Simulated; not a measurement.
System: CoW5, space group P4/mmm, 6 atoms in the cell.

Space group P4/mmm (No. 123). a = 2.684 Å, b = 2.684 Å, c = 12.802 Å, α = 90.00°, β = 90.00°, γ = 90.00°
```json
{"atom": "Co", "site": "1d", "symmetry": "4/mmm", "x": "0.5000", "y": "0.5000", "z": "0.5000"}
{"atom": "W", "site": "2g", "symmetry": "4mm", "x": "0.0000", "y": "0.0000", "z": "0.6418"}
{"atom": "W", "site": "2h", "symmetry": "4mm", "x": "0.5000", "y": "0.5000", "z": "0.8199"}
{"atom": "W", "site": "1a", "symmetry": "4/mmm", "x": "0.0000", "y": "0.0000", "z": "0.0000"}
```

Level of theory: DFT PBE, scalar-relativistic, plane waves, PAW, no spin polarisation, 14×14×4 k mesh, 420 eV cutoff, Gaussian smearing of 0.1 eV.

What Bader charges does it give?

The Bader charges are W from 0.00 to +0.21 e and Co −0.43 e. Electrons move from W to Co, 0.4 e a cell. The charges of the W atoms differ by up to 0.21 e, so they sit on unlike sites. W has the largest basins, 16.1 Å³ on average, and Co the smallest, 11.7 Å³.

The structure is an invented one, so it need not be a known or stable phase. Spin-orbit coupling is left out, which matters for W.

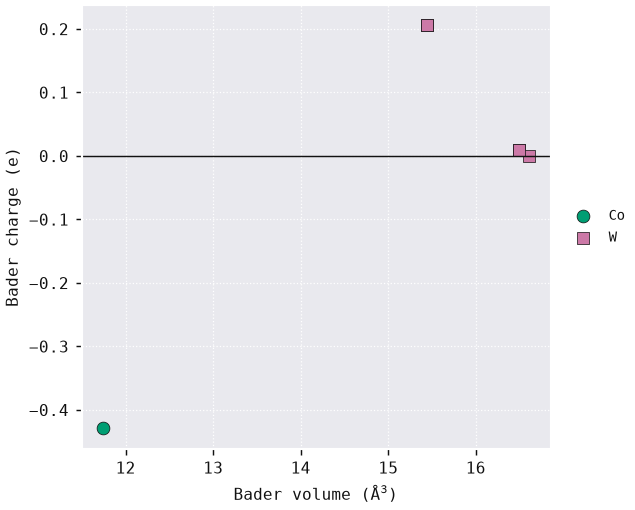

Bader charges of the atoms (positive: electrons lost), against the volumes of their basins.

Time and hardware: the PBE single point behind this (6 atoms in its input) took 5.3 min on one thread of Intel Xeon at 2.5 GHz (Skylake/Cascade Lake), with a peak memory of 0.79 GiB. Command: `dft run input.yaml --threads 1 --pin off --max-ram 2560MiB --backend cpu --events-out ev --progress --plain --runs-dir out`. The host was shared, so the time is rough. The program was a development build.
